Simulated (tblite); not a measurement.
**Geometry relaxation of AlF4 (charge −1)**

The run: geometry relaxation of AlF4 (fluoroaluminate), charge −1, SMILES [F][Al-]([F])([F])[F]. Method and program: GFN2-xTB geometry optimisation, gas phase (tblite 0.8.0).

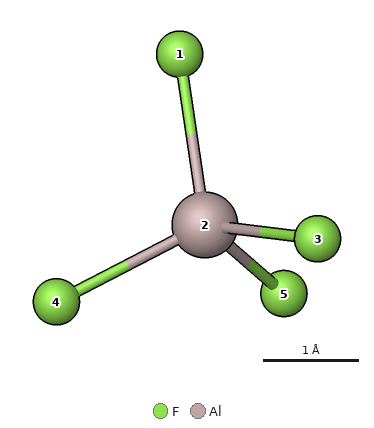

*The starting structure (ball-and-stick view, seen at a tilt; atoms are numbered from 1 in the order of the input). Sticks mark near contacts.*

Bond lengths as drawn: Al–F 1.78 to 1.87 Å.

## Input file
```
{"job": {"xc": "GFN2-xTB", "basis": "xTB", "kind": "relax"}, "charge": -1, "multiplicity": 1}
F      1.452000     0.760400    -0.804200
Al    -0.042500     0.026800    -0.056400
F      0.621500    -1.008600     1.357700
F     -1.110800     1.335100     0.571200
F     -0.885700    -1.102300    -1.137100
```

The first line tells a small driver script what to run in tblite; the rest is the geometry in Å.

Machine: 1 CPU thread, shared host.

Command:
```bash
OMP_NUM_THREADS=1 python <driver script> task.json out
```

## Log
```
step      E/eV     max force
  0    -559.97469    2.102
  1    -560.17234    1.840
  2    -560.22513    4.605
  3    -560.54345    0.811
  4    -560.58678    0.293
  5    -560.59246    0.116
  6    -560.59294    0.099
  7    -560.59429    0.080
  8    -560.59524    0.101
  9    -560.59605    0.079
 10    -560.59632    0.040
 11    -560.59644    0.042
 12    -560.59660    0.047
 13    -560.59688    0.068
 14    -560.59719    0.066
 15    -560.59733    0.031
 16    -560.59736    0.006
 17    -560.59736    0.000
```

## Trajectory as extended XYZ (Å, eV, eV/Å), 12 frames, from step=0 to step=17
```
5
Properties=species:S:1:pos:R:3:forces:R:3 step=0 energy=-559.97469
F     1.4520    0.7604   -0.8042   -1.6380  -0.7000   0.6500
Al   -0.0425    0.0268   -0.0564    0.8060  -0.2760   0.7140
F     0.6215   -1.0086    1.3577   -0.8240   1.1730  -1.5370
F    -1.1108    1.3351    0.5712    0.9870  -1.2890  -0.6890
F    -0.8857   -1.1023   -1.1371    0.6680   1.0920   0.8630
5
Properties=species:S:1:pos:R:3:forces:R:3 step=1 energy=-560.17234
F     1.4286    0.7504   -0.7950   -1.4070  -0.6080   0.5680
Al   -0.0310    0.0229   -0.0462    0.6320  -0.2500   0.5940
F     0.6097   -0.9919    1.3357   -0.7170   1.0390  -1.3390
F    -1.0967    1.3166    0.5614    0.8880  -1.1470  -0.5920
F    -0.8761   -1.0867   -1.1247    0.6040   0.9660   0.7700
5
Properties=species:S:1:pos:R:3:forces:R:3 step=3 energy=-560.54345
F     1.3619    0.7226   -0.7699   -0.5090  -0.1990   0.1590
Al   -0.0107    0.0167   -0.0283    0.2740  -0.2360   0.3520
F     0.5790   -0.9497    1.2831   -0.3320   0.4860  -0.5580
F    -1.0512    1.2577    0.5312    0.3410  -0.4490  -0.2130
F    -0.8445   -1.0358   -1.0848    0.2250   0.3980   0.2600
5
Properties=species:S:1:pos:R:3:forces:R:3 step=4 energy=-560.58678
F     1.3418    0.7145   -0.7630   -0.1460  -0.0300  -0.0160
Al   -0.0044    0.0134   -0.0216    0.1090  -0.1770   0.1840
F     0.5690   -0.9360    1.2666   -0.1460   0.1980  -0.1600
F    -1.0372    1.2393    0.5221    0.1120  -0.1660  -0.0650
F    -0.8348   -1.0198   -1.0728    0.0710   0.1750   0.0570
5
Properties=species:S:1:pos:R:3:forces:R:3 step=6 energy=-560.59294
F     1.3328    0.7119   -0.7623   -0.0030   0.0260  -0.0750
Al   -0.0006    0.0087   -0.0165    0.0310  -0.0410   0.0180
F     0.5631   -0.9284    1.2606   -0.0230   0.0040   0.0960
F    -1.0305    1.2297    0.5179    0.0050  -0.0370   0.0080
F    -0.8304   -1.0104   -1.0684   -0.0100   0.0480  -0.0480
5
Properties=species:S:1:pos:R:3:forces:R:3 step=7 energy=-560.59429
F     1.3336    0.7144   -0.7684   -0.0720  -0.0280  -0.0180
Al    0.0015    0.0049   -0.0147    0.0470   0.0400  -0.0220
F     0.5615   -0.9283    1.2680   -0.0240   0.0130   0.0620
F    -1.0307    1.2278    0.5189    0.0370  -0.0710   0.0000
F    -0.8315   -1.0073   -1.0725    0.0120   0.0460  -0.0220
5
Properties=species:S:1:pos:R:3:forces:R:3 step=9 energy=-560.59605
F     1.3288    0.7164   -0.7801   -0.0530  -0.0560   0.0150
Al    0.0084   -0.0005   -0.0121    0.0090   0.0640  -0.0430
F     0.5560   -0.9255    1.2834   -0.0090   0.0180   0.0090
F    -1.0274    1.2179    0.5197    0.0210  -0.0340   0.0250
F    -0.8313   -0.9968   -1.0796    0.0320   0.0080  -0.0060
5
Properties=species:S:1:pos:R:3:forces:R:3 step=10 energy=-560.59632
F     1.3265    0.7155   -0.7819   -0.0110  -0.0380  -0.0010
Al    0.0099   -0.0005   -0.0123   -0.0110   0.0260  -0.0190
F     0.5545   -0.9244    1.2861   -0.0070   0.0210  -0.0040
F    -1.0260    1.2150    0.5201    0.0000  -0.0040   0.0370
F    -0.8304   -0.9943   -1.0808    0.0290  -0.0050  -0.0130
5
Properties=species:S:1:pos:R:3:forces:R:3 step=12 energy=-560.59660
F     1.3248    0.7126   -0.7829    0.0330  -0.0080  -0.0260
Al    0.0097    0.0010   -0.0133   -0.0230  -0.0240   0.0210
F     0.5533   -0.9222    1.2869   -0.0080   0.0240  -0.0110
F    -1.0254    1.2134    0.5228   -0.0180   0.0200   0.0390
F    -0.8279   -0.9934   -1.0822    0.0170  -0.0120  -0.0220
5
Properties=species:S:1:pos:R:3:forces:R:3 step=13 energy=-560.59688
F     1.3241    0.7090   -0.7852    0.0500   0.0110  -0.0360
Al    0.0088    0.0022   -0.0142   -0.0240  -0.0480   0.0410
F     0.5517   -0.9191    1.2880   -0.0080   0.0210  -0.0130
F    -1.0254    1.2123    0.5275   -0.0240   0.0290   0.0320
F    -0.8247   -0.9929   -1.0849    0.0060  -0.0130  -0.0240
5
Properties=species:S:1:pos:R:3:forces:R:3 step=15 energy=-560.59733
F     1.3244    0.7024   -0.7920    0.0190   0.0120  -0.0130
Al    0.0068    0.0029   -0.0143   -0.0040  -0.0230   0.0210
F     0.5482   -0.9125    1.2914   -0.0020   0.0040  -0.0050
F    -1.0265    1.2108    0.5383   -0.0080   0.0110   0.0030
F    -0.8184   -0.9923   -1.0922   -0.0050  -0.0040  -0.0070
5
Properties=species:S:1:pos:R:3:forces:R:3 step=17 energy=-560.59736
F     1.3249    0.7029   -0.7925    0.0000   0.0000   0.0000
Al    0.0069    0.0023   -0.0138    0.0000   0.0000   0.0000
F     0.5481   -0.9126    1.2918    0.0000   0.0000   0.0000
F    -1.0267    1.2111    0.5383    0.0000   0.0000   0.0000
F    -0.8187   -0.9923   -1.0925    0.0000   0.0000   0.0000
```

## Results in brief

| quantity | value |
| --- | --- |
| outcome | converged |
| total energy | −560.5974 eV |
| peak memory | 0.18 GiB |

Cost: the GFN2-xTB geometry optimisation behind this (5 atoms in its input) took 0.12 s (wall time) on one thread of Arm Neoverse N1. The machine was shared with other jobs.
